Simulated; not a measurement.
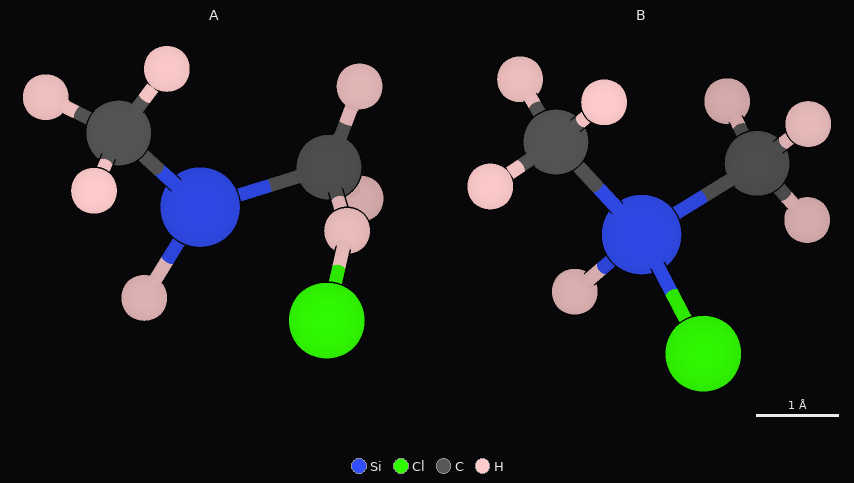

Two geometries of C$_{2}$H$_{7}$ClSi (started from a transition state, displaced along its imaginary mode), drawn at one scale. One is the start of a relaxation, the other its converged end. A ball-and-stick model, seen at a tilt.

The calculation used RKS PBE0-D4/def2-TZVP. (force threshold 0.005 eV/Å; at most 200 steps)

Which of the two is the end point?

Structure B is the relaxed one. Over 18 accepted moves (22 points after the start) the energy falls by 64.7 kcal/mol. Largest force component: 1.9 eV/Å at the start, 0.0017 eV/Å at the end. The line search rejected the trial steps at points 9, 14, 17, 19 of the run, counted from 0. The forces were under the threshold at step 20 (counted from 0), but the run went on from there. An H atom moves most after the best rigid fit: 1.39 Å. Largest moves by element: H 1.39 Å, Cl 0.75 Å, Si 0.50 Å, C 0.20 Å. Among the contacts that change: Cl–H 1.730 → 3.377 Å, Cl–Si 2.687 → 2.071 Å, H–Si 1.874 → 2.468 Å, C–H 1.226 → 1.092 Å. New bonds form: Cl–Si (2.69 → 2.07 Å). Bond angles that change, for instance: Si–C–H 75.8° → 110.7°, C–Si–C 124.4° → 112.6°, Si–C–H 119.7° → 110.2°.

Run time: the PBE0-D4/def2-TZVP run behind this (11 atoms in its input) took 60 s (wall time) on 4 threads (processor not recorded). The program was a development build.
